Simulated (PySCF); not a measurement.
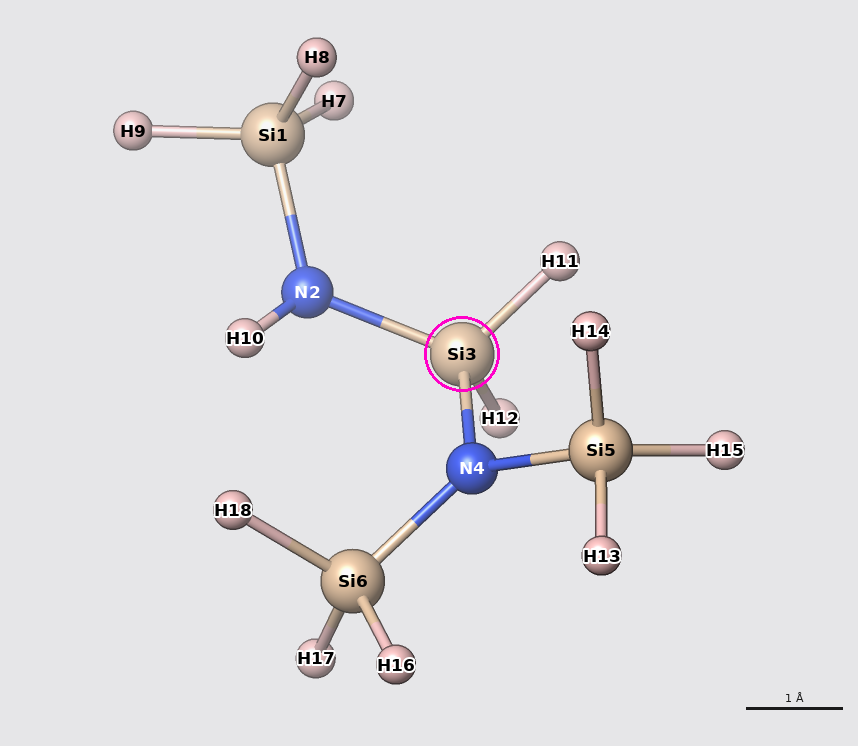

Orthographic view. Distant atoms are faded towards the background colour. Geometry: a frame of a GFN2-xTB molecular-dynamics simulation, not a minimum.

Q: Which atoms are bonded to the circled atom?

A: The circled atom is Si3; it is bonded to N2, N4, H11, H12.

Q: Which atom is farthest from the viewer?

A: H7, 2.6 Å behind the mean position.

Q: Of Si3 and N4, which is nearer the viewer?

A: N4; the bond to Si3 points away from the viewer, so it looks shorter than its 1.76 Å.

Q: What is the shortest path along bonds from the circled atom to H9?

A: Si3–N2–Si1–H9, 3 bonds; through space the two are 4.18 Å apart.

Cost: the PBE0/pcSseg-1 NMR shielding run behind this (18 atoms in its input) took 85 s on one thread (processor not recorded).
